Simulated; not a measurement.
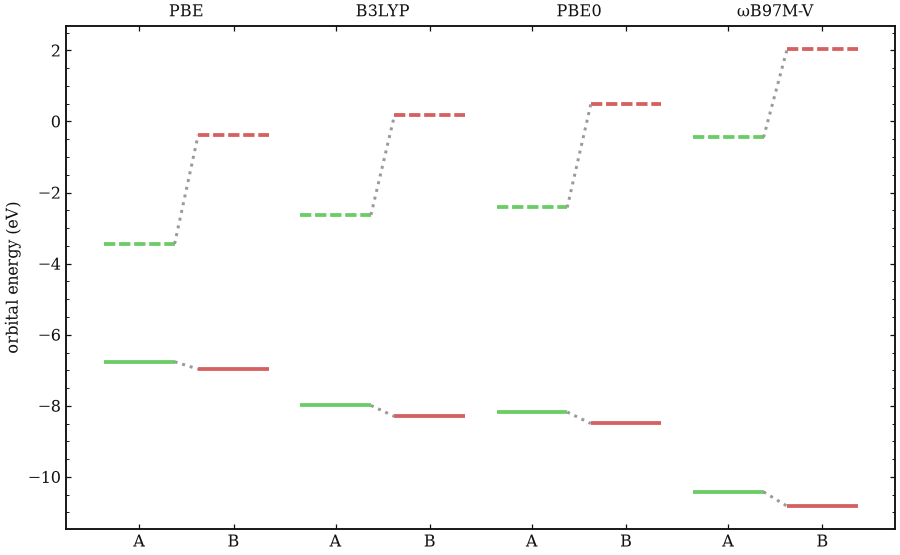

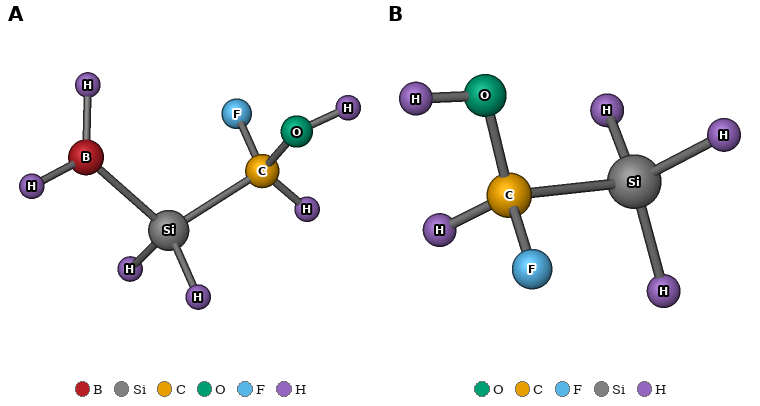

One change: A, CH₆BFOSi (SMILES B[SiH2][C@H](O)F), becomes B, CH₅FOSi (SMILES O[C@H](F)[SiH3]). BH₂ on Si is replaced by H. HOMO (solid) and LUMO (dashed) computed in def2-TZVPP at PBE0-D4/def2-TZVP geometries, both minima by their frequencies, gas phase. Empty levels above zero depend strongly on the basis.

Question: What does the change do to HOMO and LUMO?

Answer: PBE: the HOMO falls by 0.21 eV, the LUMO rises by 3.07 eV, and the separation goes from 3.32 to 6.59 eV. B3LYP: the HOMO falls by 0.31 eV, the LUMO rises by 2.80 eV, and the separation goes from 5.36 to 8.47 eV. PBE0: the HOMO falls by 0.32 eV, the LUMO rises by 2.90 eV, and the separation goes from 5.76 to 8.98 eV. ωB97M-V: the HOMO falls by 0.40 eV, the LUMO rises by 2.48 eV, and the separation goes from 9.97 to 12.86 eV.

Question: Do the functionals agree on the effect?

Answer: They agree on the direction for both levels; the HOMO shift lies between −0.40 and −0.21 eV and the LUMO shift between 2.48 and 3.07 eV, while the separations themselves differ by up to 6.7 eV between functionals.

Known limits of this run: one conformer of each flexible molecule.
